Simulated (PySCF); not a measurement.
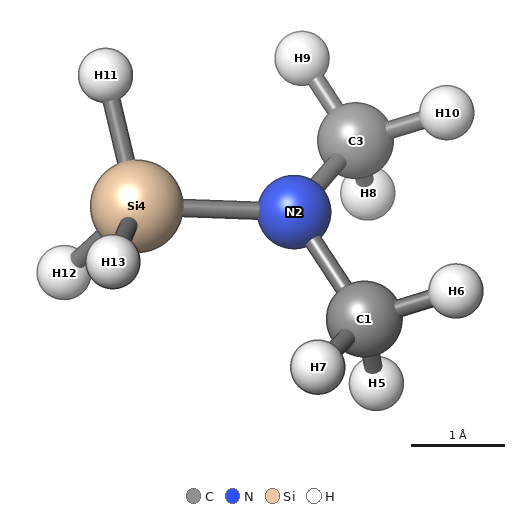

Figure 1. The starting structure (ball-and-stick view, seen at a tilt; atoms are numbered from 1 in the order of the input).

**Geometry relaxation of C2H9NSi**

System: C2H9NSi (ac1l3baj).
Method: PBE0-D3(BJ)/def2-SVP geometry optimisation, gas phase (PySCF 2.14.0).

**Input**
```
{"job": {"xc": "PBE0", "basis": "def2-SVP", "d3": "d3bj", "grid": 1, "kind": "geom"}, "charge": 0, "multiplicity": 1}
C     -0.270665     1.430105     0.211551
N     -0.014642     0.015415     0.300660
C     -1.229331    -0.758299     0.277127
Si     1.484058    -0.663783    -0.197716
H     -0.748568     1.701444    -0.738784
H     -0.936267     1.738568     1.023986
H      0.663433     1.979681     0.295759
H     -1.778366    -0.630334    -0.664917
H     -0.996019    -1.812707     0.400580
H     -1.885434    -0.445221     1.095186
H      1.536915    -1.979705     0.437977
H      1.662182    -0.833580    -1.651862
H      2.503926     0.259388     0.296405
```

The first line tells a small driver script what to run in PySCF; the rest is the geometry in Å.

Run on 1 CPU thread, shared host.

Run as:
```bash
OMP_NUM_THREADS=1 python <driver script> task.json out
```

**The program's output**
```
step   0  E = -425.39394762  max force = 0.011769
step   1  E = -425.39670361  max force = 0.002388
step   2  E = -425.39676679  max force = 0.000292
step   3  E = -425.39677065  max force = 0.000099
optimisation converged
```

**Trajectory as extended XYZ (Å, eV, eV/Å), 4 frames, from step=0 to step=3**
```
13
Properties=species:S:1:pos:R:3:forces:R:3 step=0 energy=-11575.55892
C    -0.2707    1.4301    0.2115    0.1527  -0.5390  -0.0248
N    -0.0146    0.0154    0.3007   -0.5652   0.2623   0.0757
C    -1.2293   -0.7583    0.2771    0.4955   0.2595  -0.0372
Si    1.4841   -0.6638   -0.1977   -0.3674   0.1590   0.1611
H    -0.7486    1.7014   -0.7388   -0.1842   0.2257  -0.3008
H    -0.9363    1.7386    1.0240   -0.1873   0.2119   0.2450
H     0.6634    1.9797    0.2958    0.3371   0.3610   0.0558
H    -1.7784   -0.6303   -0.6649   -0.2911  -0.0392  -0.2923
H    -0.9960   -1.8127    0.4006   -0.0389  -0.5003   0.0726
H    -1.8854   -0.4452    1.0952   -0.2852   0.0099   0.2583
H     1.5369   -1.9797    0.4380    0.2098  -0.6052   0.1875
H     1.6622   -0.8336   -1.6519    0.1341  -0.0920  -0.5472
H     2.5039    0.2594    0.2964    0.5902   0.2864   0.1463
13
Properties=species:S:1:pos:R:3:forces:R:3 step=1 energy=-11575.63391
C    -0.2765    1.4453    0.1993   -0.0559   0.1163  -0.0077
N    -0.0448    0.0279    0.2805    0.0676  -0.0325   0.0289
C    -1.2447   -0.7657    0.2702   -0.1228  -0.0392  -0.0065
Si    1.4824   -0.6606   -0.1688    0.1085  -0.0515  -0.1165
H    -0.7632    1.7546   -0.7510    0.0303  -0.0168   0.0371
H    -0.9369    1.7812    1.0228    0.0405  -0.0096  -0.0280
H     0.6686    2.0052    0.2858   -0.0271  -0.0338   0.0010
H    -1.8263   -0.6638   -0.6717    0.0345  -0.0113   0.0379
H    -1.0121   -1.8348    0.4023    0.0061   0.0443   0.0000
H    -1.9182   -0.4690    1.0980    0.0331  -0.0217  -0.0270
H     1.6041   -2.0179    0.4499   -0.0473   0.0398   0.0115
H     1.6931   -0.8409   -1.6521   -0.0101   0.0104   0.0564
H     2.5750    0.2376    0.3190   -0.0575   0.0056   0.0128
13
Properties=species:S:1:pos:R:3:forces:R:3 step=2 energy=-11575.63563
C    -0.2750    1.4466    0.2005   -0.0005   0.0007  -0.0003
N    -0.0433    0.0270    0.2807   -0.0033   0.0007  -0.0112
C    -1.2447   -0.7682    0.2729   -0.0004  -0.0015  -0.0012
Si    1.4823   -0.6605   -0.1794    0.0150  -0.0051   0.0075
H    -0.7605    1.7563   -0.7484    0.0017   0.0020   0.0017
H    -0.9306    1.7827    1.0255    0.0038   0.0003   0.0005
H     0.6719    2.0017    0.2863   -0.0046  -0.0063  -0.0003
H    -1.8252   -0.6705   -0.6681   -0.0003  -0.0033   0.0019
H    -1.0074   -1.8350    0.4077    0.0014   0.0086   0.0011
H    -1.9156   -0.4723    1.1011    0.0025  -0.0018   0.0002
H     1.5887   -2.0145    0.4456   -0.0041   0.0071  -0.0046
H     1.6961   -0.8382   -1.6591   -0.0029   0.0027   0.0064
H     2.5633    0.2440    0.3185   -0.0083  -0.0041  -0.0018
13
Properties=species:S:1:pos:R:3:forces:R:3 step=3 energy=-11575.63574
C    -0.2752    1.4469    0.1982    0.0005  -0.0041   0.0009
N    -0.0442    0.0272    0.2771   -0.0027   0.0004  -0.0042
C    -1.2450   -0.7685    0.2725    0.0036   0.0018  -0.0003
Si    1.4829   -0.6605   -0.1777   -0.0051   0.0030  -0.0006
H    -0.7620    1.7578   -0.7495   -0.0004   0.0012  -0.0006
H    -0.9283    1.7832    1.0250   -0.0002   0.0009   0.0017
H     0.6725    2.0005    0.2825    0.0012   0.0010  -0.0007
H    -1.8271   -0.6734   -0.6676   -0.0013  -0.0011  -0.0005
H    -1.0061   -1.8345    0.4088    0.0000  -0.0011   0.0008
H    -1.9145   -0.4721    1.1015   -0.0007   0.0004   0.0016
H     1.5856   -2.0148    0.4460   -0.0002  -0.0009   0.0004
H     1.6996   -0.8363   -1.6567    0.0040  -0.0006  -0.0001
H     2.5618    0.2437    0.3238    0.0012  -0.0008   0.0015
```

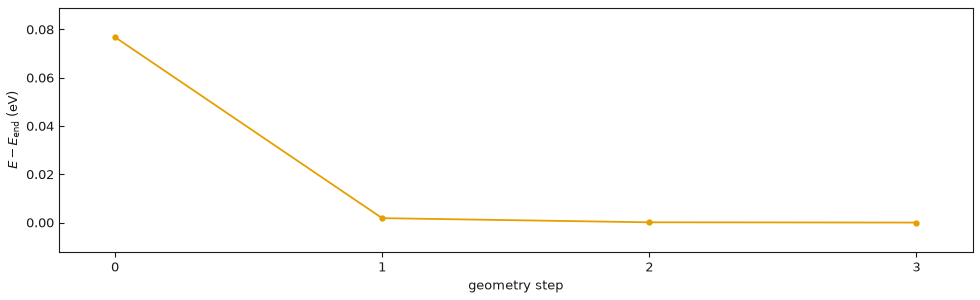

Figure 2. Progress of the relaxation, step by step (steps are counted from 0).

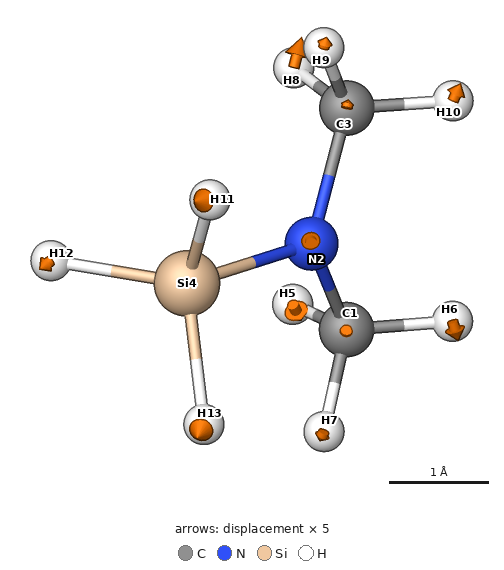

Figure 3. The starting structure with the displacements as orange arrows, magnified 5 times (ball-and-stick view, seen at a tilt). The two geometries are laid on each other by the best rigid fit. The energy falls by 0.077 eV in 3 geometry steps. Largest force component: 0.61 eV/Å at the start, 0.0051 eV/Å at the end. The largest move after the best rigid fit is that of H8, 0.066 Å. By element the largest moves are H 0.066 Å, N 0.039 Å, C 0.019 Å, Si 0.014 Å. Distances before and after: Si4–H11 1.462 → 1.495 Å, Si4–H12 1.475 → 1.505 Å, N2–Si4 1.719 → 1.735 Å, C1–H7 1.087 → 1.101 Å. Among the angles that change: N2–Si4–H11 105.1° → 108.1°, H11–Si4–H13 113.3° → 111.0°, C1–N2–C3 112.1° → 114.2°. (Atoms are counted from 1 in the order of the input.)

**Key numbers**

- outcome: converged
- total energy: −425.396771 hartree
- dipole moment: 0.94 D
- point group: Cs
- wall time: 13 s
- peak memory: 0.44 GiB

Hardware: one thread of Arm Neoverse V1. The machine was shared with other jobs.
